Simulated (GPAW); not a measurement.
# Where the electrons go in Bi₂Te₃

Bi₂Te₃, trigonal, space group R3̄m (No. 166), a = 4.439 Å and c = 31.791 Å. Plotted is the density by PBE in GPAW (a 450 eV cutoff and 6 × 6 × 6 k-points) minus the superposed densities of free spherical atoms, in a plane that holds the shortest Bi–Te distance. The cell and the atoms were relaxed with PBE first. Red marks more electrons than in the free atoms, blue fewer; grey discs hide the 0.65 Å about each nucleus in or near the plane.

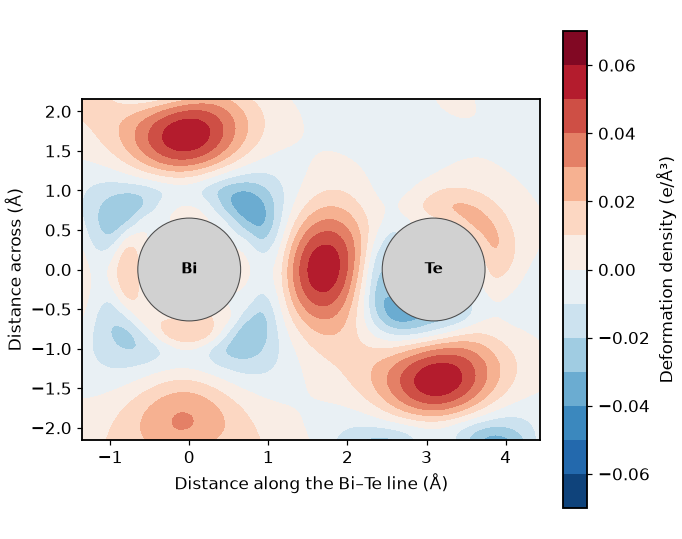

**Does electron density gather or thin out halfway between Bi and Te?** It gathers: the map stands at 0.057 e/Å³ there.

**How far apart are Bi and Te?** 3.09 Å, read along the horizontal axis.

**By how much does the density change from one colour step to the next?** By 0.01 e/Å³.

Counted over the region closer to an atom than to any other, the charges are Te −0.16 e and Bi +0.25 e (positive where electrons were lost). In the whole cell, more than half an ångström from the nuclei, the deformation density runs from −0.058 to 0.062 e/Å³.

Unless a measurement is named, the values are calculated.

The run (GPAW, SCF and density, PBE, Bi2Te3, 5 atoms, k-mesh 6×6×6, cutoff 450 eV) took 2.9 min on 8 MPI ranks of Arm Neoverse N1, shared host.
